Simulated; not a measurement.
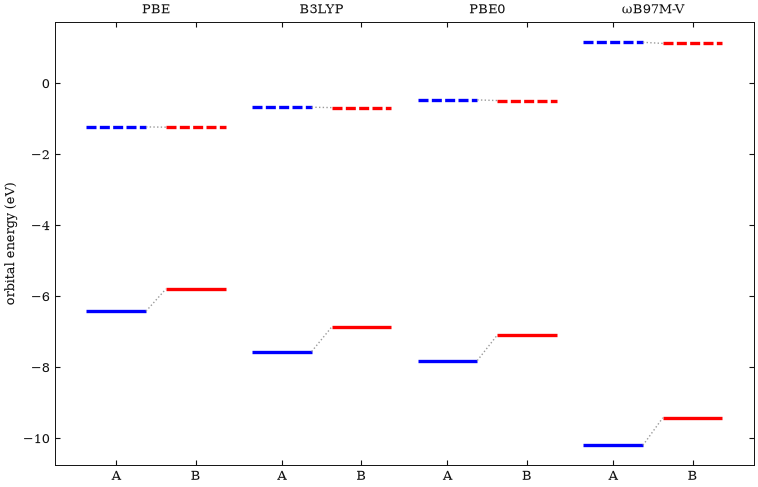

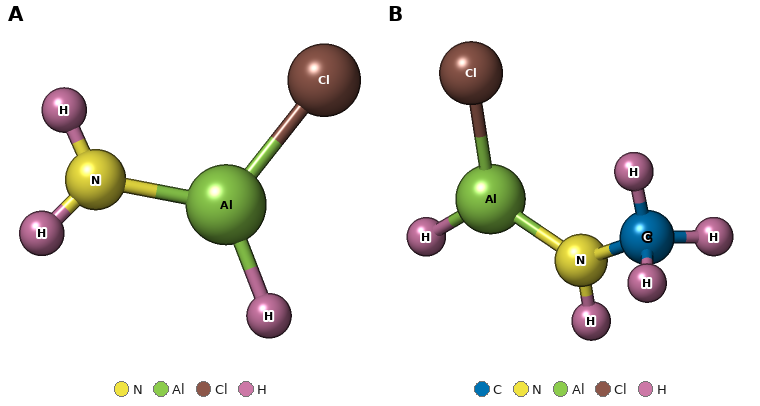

One change: A, AlNH₃Cl (SMILES [NH2][AlH][Cl]), becomes B, CH₅AlClN (SMILES C[NH][AlH][Cl]). H on N is replaced by CH₃. HOMO (solid) and LUMO (dashed) computed in def2-TZVPP at PBE0-D4/def2-TZVP geometries, both minima by their frequencies, gas phase. Empty levels above zero depend strongly on the basis.

What does the change do to HOMO and LUMO?

PBE: the HOMO rises by 0.63 eV, the LUMO hardly moves, and the separation goes from 5.19 to 4.56 eV. B3LYP: the HOMO rises by 0.68 eV, the LUMO hardly moves, and the separation goes from 6.88 to 6.19 eV. PBE0: the HOMO rises by 0.72 eV, the LUMO falls by 0.02 eV, and the separation goes from 7.34 to 6.61 eV. ωB97M-V: the HOMO rises by 0.78 eV, the LUMO falls by 0.03 eV, and the separation goes from 11.35 to 10.55 eV.

Do the functionals agree on the effect?

They agree on the direction for both levels; the HOMO shift lies between 0.63 and 0.78 eV and the LUMO shift between −0.03 and −0.01 eV, while the separations themselves differ by up to 6.2 eV between functionals.

Known limits of this run: one conformer of each flexible molecule.
